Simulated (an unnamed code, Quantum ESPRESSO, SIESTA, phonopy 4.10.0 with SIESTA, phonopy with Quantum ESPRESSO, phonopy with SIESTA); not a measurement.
# Sn2C (Fm-3m): modes at Γ in several programs, part 2 of 2

Aim: the zone-centre modes of Sn2C (Fm-3m) from the forces on displaced atoms, in more than one program.

Quantum ESPRESSO 7.5; DFT LDA, plane waves, GBRV ultrasoft pseudopotentials (first level; the others are named where they enter).

So far, highest optical zone-centre mode (no LO-TO term) (cm⁻¹): step 5 (from forces to phonons, Quantum ESPRESSO LDA (own cell)) 122.

The structure was built from a prototype and need not be the compound's stable phase.

## Step 7: Force constants by phonopy, SIESTA LDA TZP

Level of this step: DFT LDA, numerical atomic orbitals (TZP), PseudoDojo norm-conserving pseudopotentials converted to PSML (phonopy 4.10.0 with SIESTA).

phonons.py

```python
import numpy as np
import phonopy

ph = phonopy.load('phonopy_disp.yaml', produce_fc=False, is_nac=False)
f = np.load('forces.npy')
ph.forces = f - f.mean(axis=1, keepdims=True)
ph.produce_force_constants()
ph.symmetrize_force_constants()
ph.run_qpoints([[0, 0, 0]])
print('THz', np.round(ph.qpoints.frequencies[0], 3))
ph.set_irreps([0, 0, 0], degeneracy_tolerance=0.05)
ph.show_irreps()
```

Launch:

```bash
$ python phonons.py
```

The log of the run:

```text
THz [0.    0.    0.    1.467 1.467 1.467 3.898 3.898 3.898]

-------------------------------
  Irreducible representations
-------------------------------
q-point: [0. 0. 0.]
Point group: m-3m
Point group at q-point: m-3m

Original rotation matrices:

     1         2         3         4         5         6
 --------  --------  --------  --------  --------  --------
  1  0  0  -1  0  0   1  1  1  -1 -1 -1   0  1  0   0 -1  0
  0  1  0   0 -1  0   0  0 -1   0  0  1   1  0  0  -1  0  0
  0  0  1   0  0 -1  -1  0  0   1  0  0  -1 -1 -1   1  1  1

     7         8         9        10        11        12
 --------  --------  --------  --------  --------  --------
  0  0 -1   0  0  1  -1 -1 -1   1  1  1   0 -1  0   0  1  0
  1  1  1  -1 -1 -1   0  0  1   0  0 -1  -1  0  0   1  0  0
  0 -1  0   0  1  0   0  1  0   0 -1  0   0  0 -1   0  0  1

    13        14        15        16        17        18
 --------  --------  --------  --------  --------  --------
  0  0  1   0  0 -1  -1  0  0   1  0  0   0  0  1   0  0 -1
 -1 -1 -1   1  1  1   0 -1  0   0  1  0   1  0  0  -1  0  0
  1  0  0  -1  0  0   1  1  1  -1 -1 -1   0  1  0   0 -1  0

    19        20        21        22        23        24
 --------  --------  --------  --------  --------  --------
 -1  0  0   1  0  0  -1 -1 -1   1  1  1   0 -1  0   0  1  0
  1  1  1  -1 -1 -1   0  1  0   0 -1  0   0  0 -1   0  0  1
  0  0 -1   0  0  1   1  0  0  -1  0  0   1  1  1  -1 -1 -1

    25        26        27        28        29        30
 --------  --------  --------  --------  --------  --------
  0  1  0   0 -1  0   0  0 -1   0  0  1   1  0  0  -1  0  0
 -1 -1 -1   1  1  1   0 -1  0   0  1  0   0  0  1   0  0 -1
  0  0  1   0  0 -1  -1  0  0   1  0  0  -1 -1 -1   1  1  1

    31        32        33        34        35        36
 --------  --------  --------  --------  --------  --------
  1  1  1  -1 -1 -1   0  1  0   0 -1  0   0  0 -1   0  0  1
[...]
37        38        39        40        41        42
 --------  --------  --------  --------  --------  --------
[...]
43        44        45        46        47        48
 --------  --------  --------  --------  --------  --------
[...]
Transformation matrix:

 0.000  0.500  0.500
 0.500  0.000  0.500
 0.500  0.500  0.000

Rotation matrices after transformation matrix:

     E         i        C4        S4       C4^2       sgh
 --------  --------  --------  --------  --------  --------
[...]
C4        S4       C4^2       sgh       C2        sgd
 --------  --------  --------  --------  --------  --------
[...]
C4^2       sgh       C2        sgd       C3        S6
 --------  --------  --------  --------  --------  --------
[...]
C2        sgd       C3        S6        C4        S4
 --------  --------  --------  --------  --------  --------
[...]
C3        S6        C2        sgd       C3        S6
 --------  --------  --------  --------  --------  --------
[...]
C4        S4        C3        S6        C4        S4
 --------  --------  --------  --------  --------  --------
[...]
0  1  0   0 -1  0   0  0  1   0  0 -1   0  0  1   0  0 -1
  1  0  0  -1  0  0   1  0  0  -1  0  0   0 -1  0   0  1  0

    C3        S6        C2        sgd       C3        S6
 --------  --------  --------  --------  --------  --------
  0 -1  0   0  1  0  -1  0  0   1  0  0   0 -1  0   0  1  0
  0  0  1   0  0 -1   0  0  1   0  0 -1   0  0 -1   0  0  1
 -1  0  0   1  0  0   0  1  0   0 -1  0   1  0  0  -1  0  0

    C2        sgd       C3        S6        C4        S4
 --------  --------  --------  --------  --------  --------
 -1  0  0   1  0  0   0  1  0   0 -1  0   1  0  0  -1  0  0
  0  0 -1   0  0  1   0  0 -1   0  0  1   0  0 -1   0  0  1
  0 -1  0   0  1  0  -1  0  0   1  0  0   0  1  0   0 -1  0

Character table:

  1 (  -0.000): T1u
    ( 3,   0.0) ( 3, 180.0) ( 1,   0.0) ( 1, 180.0) ( 1, 180.0) ( 1,   0.0)
    ( 1,   0.0) ( 1, 180.0) ( 1, 180.0) ( 1,   0.0) ( 1, 180.0) ( 1,   0.0)
    ( 1, 180.0) ( 1,   0.0) ( 1, 180.0) ( 1,   0.0) ( 0,   0.0) ( 0,   0.0)
    ( 1, 180.0) ( 1,   0.0) ( 0,   0.0) ( 0,   0.0) ( 1,   0.0) ( 1, 180.0)
    ( 0,   0.0) ( 0,   0.0) ( 1, 180.0) ( 1,   0.0) ( 0,   0.0) ( 0,   0.0)
    ( 1,   0.0) ( 1, 180.0) ( 0,   0.0) ( 0,   0.0) ( 1,   0.0) ( 1, 180.0)
    ( 0,   0.0) ( 0,   0.0) ( 1, 180.0) ( 1,   0.0) ( 0,   0.0) ( 0,   0.0)
    ( 1, 180.0) ( 1,   0.0) ( 0,   0.0) ( 0,   0.0) ( 1,   0.0) ( 1, 180.0)

  4 (   1.467): T1u
    ( 3,   0.0) ( 3, 180.0) ( 1,   0.0) ( 1, 180.0) ( 1, 180.0) ( 1,   0.0)
    ( 1,   0.0) ( 1, 180.0) ( 1, 180.0) ( 1,   0.0) ( 1, 180.0) ( 1,   0.0)
    ( 1, 180.0) ( 1,   0.0) ( 1, 180.0) ( 1,   0.0) ( 0,   0.0) ( 0,   0.0)
    ( 1, 180.0) ( 1,   0.0) ( 0,   0.0) ( 0,   0.0) ( 1,   0.0) ( 1, 180.0)
    ( 0,   0.0) ( 0,   0.0) ( 1, 180.0) ( 1,   0.0) ( 0,   0.0) ( 0,   0.0)
    ( 1,   0.0) ( 1, 180.0) ( 0,   0.0) ( 0,   0.0) ( 1,   0.0) ( 1, 180.0)
    ( 0,   0.0) ( 0,   0.0) ( 1, 180.0) ( 1,   0.0) ( 0,   0.0) ( 0,   0.0)
    ( 1, 180.0) ( 1,   0.0) ( 0,   0.0) ( 0,   0.0) ( 1,   0.0) ( 1, 180.0)

  7 (   3.898): T2g
    ( 3,   0.0) ( 3,   0.0) ( 1, 180.0) ( 1, 180.0) ( 1, 180.0) ( 1, 180.0)
    ( 1, 180.0) ( 1, 180.0) ( 1, 180.0) ( 1, 180.0) ( 1,   0.0) ( 1,   0.0)
    ( 1, 180.0) ( 1, 180.0) ( 1,   0.0) ( 1,   0.0) ( 0,   0.0) ( 0,   0.0)
    ( 1,   0.0) ( 1,   0.0) ( 0,   0.0) ( 0,   0.0) ( 1, 180.0) ( 1, 180.0)
    ( 0,   0.0) ( 0,   0.0) ( 1,   0.0) ( 1,   0.0) ( 0,   0.0) ( 0,   0.0)
    ( 1, 180.0) ( 1, 180.0) ( 0,   0.0) ( 0,   0.0) ( 1, 180.0) ( 1, 180.0)
    ( 0,   0.0) ( 0,   0.0) ( 1,   0.0) ( 1,   0.0) ( 0,   0.0) ( 0,   0.0)
    ( 1,   0.0) ( 1,   0.0) ( 0,   0.0) ( 0,   0.0) ( 1, 180.0) ( 1, 180.0)
```

Numbers from this step:

| Quantity | Value |
| --- | --- |
| highest optical zone-centre mode (no LO-TO term) | 130.0 cm⁻¹ |
| lowest optical zone-centre mode | 48.94 cm⁻¹ |

No LO-TO term; unit eigenvectors of the mass-weighted matrix. The modes at Γ (shares of kinetic energy by element, %):

| mode | frequency (cm⁻¹) | symmetry | C % | Sn % |
| --- | --- | --- | --- | --- |
| 1 | 0.0 | T1u | 5 | 95 |
| 2 | 0.0 | T1u | 5 | 95 |
| 3 | 0.0 | T1u | 5 | 95 |
| 4 | 48.9 | T1u | 95 | 5 |
| 5 | 48.9 | T1u | 95 | 5 |
| 6 | 48.9 | T1u | 95 | 5 |
| 7 | 130.0 | T2g | 0 | 100 |
| 8 | 130.0 | T2g | 0 | 100 |
| 9 | 130.0 | T2g | 0 | 100 |

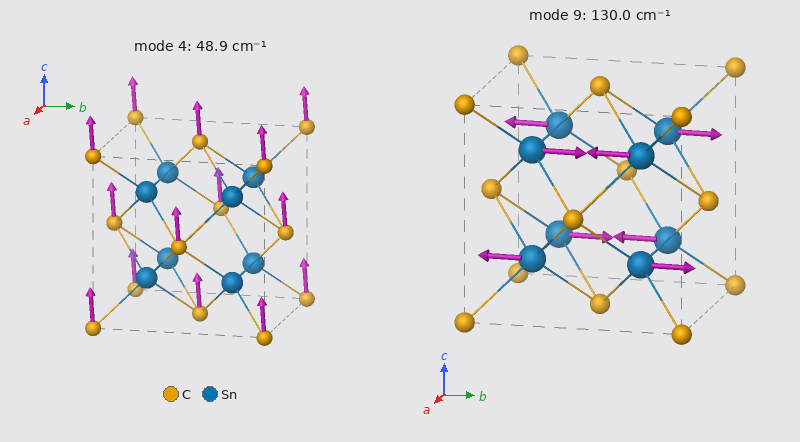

Displacement patterns of modes 4 and 9 at Γ; arrows are exaggerated. Some periodic images of atoms are drawn too.

The highest optical mode goes from 122 cm⁻¹ in the first level to 130 cm⁻¹ in the same cell. The imaginary modes of the first level are gone.

## Step 8: Side by side: Quantum ESPRESSO LDA GBRV ultrasoft 45 (own cell) and SIESTA LDA TZP

Both runs label their modes, so like is set beside like.

The SIESTA run has an energy shift of 0.01 Ry.

Worked out from the results:

```yaml
root_mean_square_difference: 101.3 cm⁻¹
largest_difference: 143.0 cm⁻¹
```

Optical modes, paired by symmetry label. Frequencies side by side, by row:

```
q (reciprocal lattice)  mode  Quantum ESPRESSO LDA GBRV ultrasoft 45 (own cell) (cm⁻¹)  SIESTA LDA TZP (cm⁻¹)
                 0 0 0     1                                                    -94.07                  48.94
                 0 0 0     2                                                    -94.07                  48.94
                 0 0 0     3                                                    -94.07                  48.94
                 0 0 0     7                                                     122.4                    130
                 0 0 0     8                                                     122.4                    130
                 0 0 0     9                                                     122.4                    130
```

The largest difference on the solved modes is 143.0 cm⁻¹, 117 % of the first level's highest frequency, on a mode that goes from 94i to 49 cm⁻¹.

## Step 9: Forces on displaced atoms, SIESTA LDA DZP

Strictly confined atomic orbitals (DZP) keep the basis small; forces then carry an error of the basis and a ripple from the real-space grid.

This step: DFT LDA, numerical atomic orbitals (DZP), PseudoDojo norm-conserving pseudopotentials converted to PSML (SIESTA 5.4.2).

forces.py

```python
import os
import numpy as np
from ase.io import read, write
from ase.units import Rydberg
from ase.calculators.siesta import Siesta
from ase.calculators.siesta.parameters import Species
from glob import glob

def calculator(label):
    return Siesta(label='siesta', directory=label, command='mpirun -n 4 siesta < PREFIX.fdf > PREFIX.out', xc='PW92', basis_set='DZP',
                  energy_shift=0.002 * Rydberg, mesh_cutoff=800 * Rydberg, spin='non-polarized', pseudo_path=os.path.abspath('pseudo'), symlink_pseudos=True,
                  species=[Species(symbol=e, basis_set='DZP', pseudopotential=e + '.psml') for e in ['C', 'Sn']],
                  fdf_arguments={'kgrid.MonkhorstPack': ['12 0 0 0.0', '0 12 0 0.0', '0 0 12 0.0'], 'SCF.DM.Tolerance': 1e-6, 'MaxSCFIterations': 200, 'SCF.MustConverge': True,
                                 'ElectronicTemperature': '0.1 eV', 'SCF.Mixer.Weight': 0.2, 'SCF.Mixer.History': 8, 'Diag.ParallelOverK': True,
                                 'Grid.CellSampling': ['0.5 0.5 0.0', '0.5 0.0 0.5', '0.0 0.5 0.5']})

forces = []
for name in sorted(glob('POSCAR-*')):
    atoms = read(name, format='vasp')
    atoms.calc = calculator(name.replace('POSCAR', 'disp'))
    forces.append(atoms.get_forces())
    print(name, 'energy', round(atoms.get_potential_energy(), 6), 'eV  largest force', round(float(abs(forces[-1]).max()), 5), 'eV/A', flush=True)
np.save('forces.npy', np.array(forces))
```

POSCAR

```
C  Sn
 1.0000000000000000
     0.0000000000000000    3.1016499999999998    3.1016500000000007
     3.1016500000000011    0.0000000000000000    3.1016499999999994
     3.1016500000000011    3.1016499999999989    0.0000000000000000
 C   Sn 
   1   2
Direct
  0.0000000000000000  0.0000000000000000  0.0000000000000000
  0.2500000000000000  0.2500000000000000  0.2500000000000000
  0.7500000000000000  0.7499999999999999  0.7500000000000001
```

displace.py

```python
import phonopy
from phonopy.interface.calculator import read_crystal_structure, write_supercells_with_displacements

cell, info = read_crystal_structure('POSCAR', interface_mode='vasp')
ph = phonopy.Phonopy(cell, supercell_matrix=[1, 1, 1], primitive_matrix='P')
ph.generate_displacements(distance=0.02)
write_supercells_with_displacements('vasp', ph.supercell, ph.supercells_with_displacements)
ph.save('phonopy_disp.yaml')
print(len(ph.supercells_with_displacements), 'displaced supercells of', len(ph.supercell), 'atoms')
```

Launch:

```bash
$ python displace.py
$ python forces.py
```

The log of the run:

```text
POSCAR-001 energy -4435.679204 eV  largest force 0.00323 eV/A
POSCAR-002 energy -4435.678396 eV  largest force 0.05502 eV/A
```

Worked out from the results:

```
net force left over, by displaced cell : 1.80e-4, 1.70e-4 eV/Å
```

The largest force components lie between 0.0032 and 0.055 eV/Å; forces this small want a tight SCF.

## Step 10: From forces to phonons, SIESTA LDA DZP

phonons.py is that of step 7.

Launch:

```bash
$ python phonons.py
```

The log of the run:

```text
THz [-0.     0.     0.     2.168  2.168  2.168  3.976  3.976  3.976]

-------------------------------
  Irreducible representations
-------------------------------
q-point: [0. 0. 0.]
Point group: m-3m
Point group at q-point: m-3m

Original rotation matrices:

     1         2         3         4         5         6
 --------  --------  --------  --------  --------  --------
  1  0  0  -1  0  0   1  1  1  -1 -1 -1   0  1  0   0 -1  0
  0  1  0   0 -1  0   0  0 -1   0  0  1   1  0  0  -1  0  0
  0  0  1   0  0 -1  -1  0  0   1  0  0  -1 -1 -1   1  1  1

     7         8         9        10        11        12
 --------  --------  --------  --------  --------  --------
[...]
13        14        15        16        17        18
 --------  --------  --------  --------  --------  --------
[...]
37        38        39        40        41        42
[...]
43        44        45        46        47        48
[...]
Transformation matrix:

 0.000  0.500  0.500
 0.500  0.000  0.500
 0.500  0.500  0.000

[...]
C4        S4       C4^2       sgh       C2        sgd
[...]
C4^2       sgh       C2        sgd       C3        S6
[...]
C2        sgd       C3        S6        C4        S4
[...]
C3        S6        C2        sgd       C3        S6
[...]
C4        S4        C3        S6        C4        S4
[...]
C3        S6        C2        sgd       C3        S6
 --------  --------  --------  --------  --------  --------
[...]
C2        sgd       C3        S6        C4        S4
 --------  --------  --------  --------  --------  --------
[...]
0  0 -1   0  0  1   0  0 -1   0  0  1   0  0 -1   0  0  1
  0 -1  0   0  1  0  -1  0  0   1  0  0   0  1  0   0 -1  0

Character table:

  1 (  -0.000): T1u
    ( 3,   0.0) ( 3, 180.0) ( 1,   0.0) ( 1, 180.0) ( 1, 180.0) ( 1,   0.0)
    ( 1,   0.0) ( 1, 180.0) ( 1, 180.0) ( 1,   0.0) ( 1, 180.0) ( 1,   0.0)
    ( 1, 180.0) ( 1,   0.0) ( 1, 180.0) ( 1,   0.0) ( 0,   0.0) ( 0,   0.0)
[...]
4 (   2.168): T1u
[...]
7 (   3.976): T2g
[...]
( 0,   0.0) ( 0,   0.0) ( 1,   0.0) ( 1,   0.0) ( 0,   0.0) ( 0,   0.0)
    ( 1,   0.0) ( 1,   0.0) ( 0,   0.0) ( 0,   0.0) ( 1, 180.0) ( 1, 180.0)
```

Numbers from this step:

```
highest optical zone-centre mode (no LO-TO term) : 132.6 cm⁻¹
lowest optical zone-centre mode                  : 72.32 cm⁻¹
```

No LO-TO term; unit eigenvectors of the mass-weighted matrix. The modes at Γ (shares of kinetic energy by element, %):

| mode | frequency (cm⁻¹) | symmetry | C % | Sn % |
| --- | --- | --- | --- | --- |
| 1 | 0.0 | T1u | 5 | 95 |
| 2 | 0.0 | T1u | 5 | 95 |
| 3 | 0.0 | T1u | 5 | 95 |
| 4 | 72.3 | T1u | 95 | 5 |
| 5 | 72.3 | T1u | 95 | 5 |
| 6 | 72.3 | T1u | 95 | 5 |
| 7 | 132.6 | T2g | 0 | 100 |
| 8 | 132.6 | T2g | 0 | 100 |
| 9 | 132.6 | T2g | 0 | 100 |

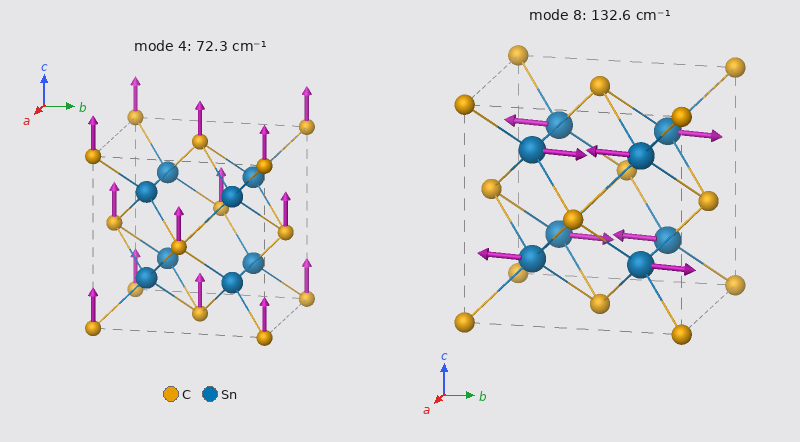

Displacement patterns of modes 4 and 8 at Γ; arrows are exaggerated. Some periodic images of atoms are drawn too.

The highest optical mode goes from 122 cm⁻¹ in the first level to 133 cm⁻¹ in the same cell. The imaginary modes of the first level are gone.

## Step 11: The two compared: Quantum ESPRESSO LDA GBRV ultrasoft 45 (own cell) and SIESTA LDA DZP

The SIESTA run has an energy shift of 0.002 Ry.

Numbers from this step:

```yaml
root_mean_square_difference: 117.9 cm⁻¹
largest_difference: 166.4 cm⁻¹
```

Optical modes, paired by symmetry label. Frequencies side by side, by row:

```csv
q (reciprocal lattice),mode,Quantum ESPRESSO LDA GBRV ultrasoft 45 (own cell) (cm⁻¹),SIESTA LDA DZP (cm⁻¹)
0 0 0,1,-94.07,72.32
0 0 0,2,-94.07,72.32
0 0 0,3,-94.07,72.32
0 0 0,7,122.4,132.6
0 0 0,8,122.4,132.6
0 0 0,9,122.4,132.6
```

The largest difference on the solved modes is 166.4 cm⁻¹, 136 % of the first level's highest frequency, on a mode that goes from 94i to 72 cm⁻¹.

## Step 12: All levels side by side

Results are set side by side.

Optical modes at the zone centre, no LO-TO term. Levels:

| level | volume (Å³/atom) | highest (cm⁻¹) | median (cm⁻¹) | lowest optical (cm⁻¹) | imaginary modes |
| --- | --- | --- | --- | --- | --- |
| Quantum ESPRESSO LDA GBRV ultrasoft 45 (own cell) | 19.89 | 122.4 | 14.2 | -94.1 | 3 |
| SIESTA LDA TZP | 19.89 | 130 | 89.5 | 48.9 | 0 |
| SIESTA LDA DZP | 19.89 | 132.6 | 102.5 | 72.3 | 0 |

The highest mode spans 122.4 to 132.6 cm⁻¹ over the rows.

## Step 13: Results

| Property | Result |
| --- | --- |
| space group after relaxation | Fm-3m |
| highest and lowest optical mode, Quantum ESPRESSO LDA GBRV ultrasoft 45 (own cell) | 122 and -94 cm⁻¹ |
| highest and lowest optical mode, SIESTA LDA TZP | 130 and 49 cm⁻¹ |
| highest and lowest optical mode, SIESTA LDA DZP | 133 and 72 cm⁻¹ |
| highest optical zone-centre mode (no LO-TO term) (first level) | 122.4 cm⁻¹ |

In words: With Quantum ESPRESSO LDA the optical modes of Sn2C at the zone centre run from 94i to 122 cm⁻¹, so the structure is a saddle point at this level. In the first level's cell, SIESTA LDA TZP misses Quantum ESPRESSO LDA GBRV ultrasoft 45 by 83 %, and SIESTA LDA DZP, the farthest, misses it by 96 % of its highest frequency (root mean square). SIESTA LDA TZP and SIESTA LDA DZP stand 14 % apart by the same measure, nearer to each other than either is to the first. Imaginary modes count as negative numbers here; near zero a small change of the force constants moves a frequency far, so these shares overstate differences in soft modes and another measure could rank the levels otherwise. The forces of SIESTA LDA TZP don't sum to zero, a ripple of the grid, which takes part in the differences above. Only Quantum ESPRESSO LDA GBRV ultrasoft 45 (own cell) has imaginary modes at the zone centre. These are harmonic frequencies at zero temperature: anharmonic shifts and linewidths and thermal expansion are left out. In a metal the frequencies hang on the k mesh and the smearing, most of all near Kohn anomalies. The unnamed code's run uses PAW files made for PBE under another functional. The structure is a hypothetical one, built on a prototype. The electrons are smeared by 0.1 eV in the forces, which acts like an electron temperature; in a metal or semimetal, modes can move by several per cent with it and with the k mesh.

[Host names and launcher messages were left out of these logs when they were recorded.]

[Logs are printed without paths, hosts, clocks, repeated set-up lines and the standing remarks that a program may print on its own settings, such as how far it seeks lower states.]

[Hosts, paths, dates, database ids (printed as entryN), source tags and the programs' standing remarks are cut or masked in the printed files.]
